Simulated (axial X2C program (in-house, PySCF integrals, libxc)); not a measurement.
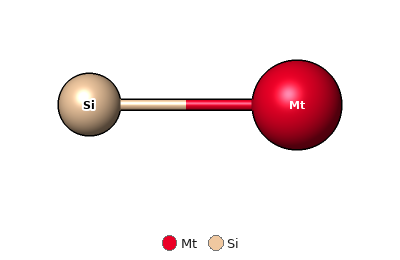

**Figure 1.** The molecule at the reference distance of 2.193 Å.

Run report: MtSi⁺, relativistic diatomic calculation

MtSi⁺, single determinant with M_S = 1 and |Λ| = 0. Computed at this level: PBEsol, spin-free X2C-1e, Mt dyall-cv3z, Si dyall-v3z (cores contracted) (axial X2C program (in-house, PySCF integrals, libxc)).

The input:
```
{"zs": [109, 14], "q": 1, "bas": ["dyall-cv3z", "dyall-v3z"], "levels": ["PBE0", "HF", "PBEsol"], "cc": true, "r0": 2.45, "thr": -2.0, "nmax": 90, "npts": 10, "nst": 2, "ntry": 6}
```

The line is the task of a batch: nuclear charges, charge, bases, the levels to run, a first guess of the distance and further settings. This report covers PBEsol without spin-orbit coupling. The log is that of the reference distance 2.193 Å.

Hardware: 1 CPU thread, shared host.

The run was one of a batch that the task file lists, launched with:
```bash
python <driver script> task.json out
```

The program's output:
```
spin-free X2C-1e  PBEsol
basis functions 267  fitting functions 1240  grid points 5081
iter        total energy     max residual
   1     -43966.924308287     1.26e+00
   2     -43966.933332655     1.12e-02
   3     -43966.914688820     2.76e-02
   4     -43966.926393280     2.19e-02
   5     -43966.934861112     3.12e-03
   6     -43966.934994715     3.17e-04
   7     -43966.934995163     3.46e-04
   8     -43966.934997461     4.74e-05
   9     -43966.934997537     2.17e-05
  10     -43966.934997553     4.13e-06
  11     -43966.934997554     1.11e-06
converged
one-electron -59944.25189107  Coulomb 16297.71288766  exact exchange 0.00000000  xc functional -688.62418560  nuclear repulsion 368.22819146
```

The points of the curve:

| R (Å) | E (hartree) | dipole (D; origin at the first atom, positive when the second is positive) | highest filled (eV) | lowest empty (eV) |
| --- | --- | --- | --- | --- |
| 2.061 | −43966.924476 | 3.96 | −12.85 | −12.10 |
| 2.127 | −43966.932413 | 4.30 | −12.69 | −11.95 |
| 2.193 | −43966.934998 | 4.66 | −12.53 | −11.80 |
| 2.270 | −43966.933008 | 5.09 | −12.34 | −11.64 |
| 2.346 | −43966.927160 | 5.53 | −12.17 | −11.49 |

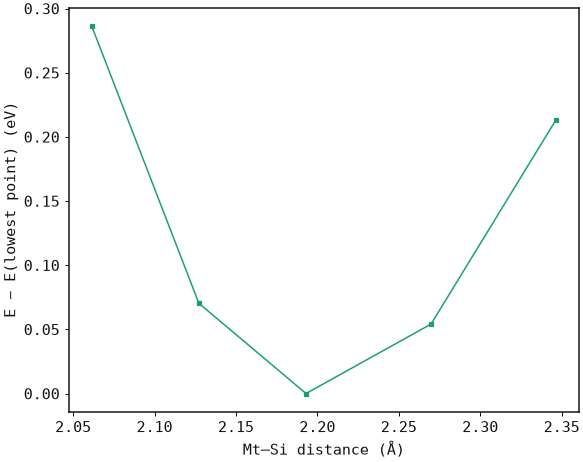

**Figure 2.** Energy at 5 bond lengths, for one set of occupations held fixed; the line joins the points. A polynomial of degree 3 through 5 points gives rₑ = 2.199 Å, ωₑ = 511.1 cm⁻¹ and Bₑ = 0.1371 cm⁻¹. The minimum lies 5.77 eV below Mt + Si⁺, each computed as one determinant at the same level.

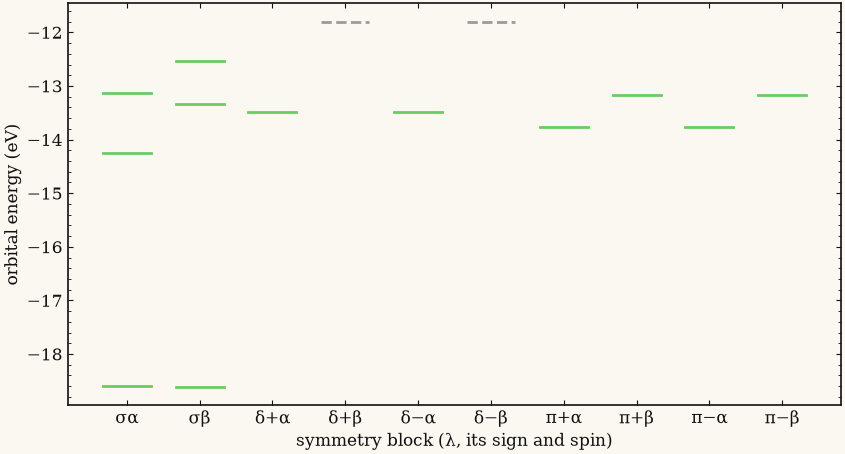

**Figure 3.** Orbital energies near the frontier at 2.19 Å, filled (solid) and empty (dashed); a label such as π−α means λ = −1 and α spin. The highest filled orbital (σβ; 69 % Mt d, 18 % Mt s) lies at −12.53 eV, the lowest empty one (δ−β; 99 % Mt d) at −11.80 eV.

Results in brief:

```
                    quantity                 value
                     outcome             converged
              bond length rₑ               2.199 Å
                          ωₑ            511.1 cm⁻¹
       energy at the minimum  −43966.93502 hartree
   depth below the fragments               5.77 eV
largest ⟨S²⟩ along the curve                  2.04
                   wall time                 3.8 s
```

Notes:

To bear in mind: 5 of the 10 points asked for were kept.
